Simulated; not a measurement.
System: Mn₄Al₁₁ (amorphous cell), 15 atoms in the cell.

```
Al Mn
1.0
     5.91528    0.15687   -0.88931
     0.24083    6.77465   -0.97431
     0.30558    0.80740    5.88004
Al Mn
11 4
Direct
  0.41146 0.77311 0.48913
  0.81003 0.15989 0.69591
  0.53972 0.38805 0.45402
  0.14541 0.28279 0.91137
  0.95378 0.91174 0.42513
  0.13166 0.84145 0.81686
  0.99536 0.43348 0.53697
  0.85686 0.59321 0.87975
  0.42491 0.06453 0.73298
  0.74287 0.93090 0.00430
  0.72259 0.64976 0.26363
  0.42950 0.53872 0.83590
  0.78496 0.29162 0.12447
  0.26525 0.12722 0.31004
  0.18526 0.56575 0.19981
```

Method: DFT with r2SCAN, PAW plane waves, no spin polarisation, 3×3×3 k mesh, Fermi-Dirac smearing of 0.1 eV.

What does the calculation give for the electronic structure?

It is a metal. The density of states at the Fermi level is about 19 per eV and cell (mean within 0.25 eV), or 1.3 per atom. By projected weight, the states within 0.3 eV of the Fermi level are Mn 3d (80 %) and Al 3p (15 %). Over the range shown, the centre of the Mn 3d weight lies 0.5 eV below the Fermi level, and about 60 % of the shell is filled. The tallest peak in the window is at 0.1 eV; by projected weight it is Mn 3d (80 %) and Al 3p (15 %).

The run has no spin polarisation, so a magnetic state may lie lower. The atoms aren't at rest in this cell (largest force 3.4 eV/Å), so the relaxed material can differ.

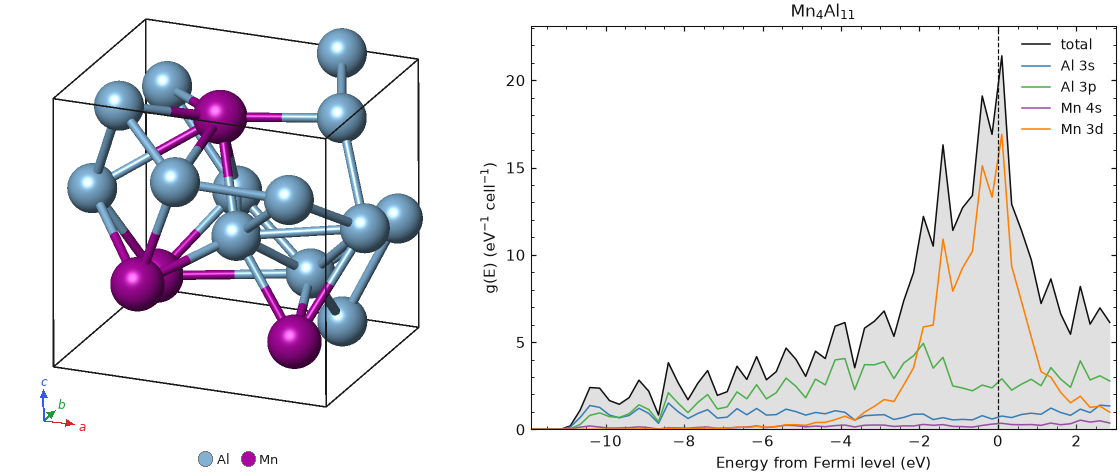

Density of states, beside the structure. Energies are counted from the Fermi level. The partial curves are projected on Löwdin-orthogonalised atomic shells.

The run behind this (15 atoms in its input) took 6.7 min (wall time) on 2 threads of Arm Neoverse N1, with a peak memory of 0.99 GiB. The command was `dft run input.yaml --threads 2 --pin off --max-ram 2560MiB --backend cpu --events-out ev --progress --plain --runs-dir out`. The host was shared, so the time is rough. The program was a development build.
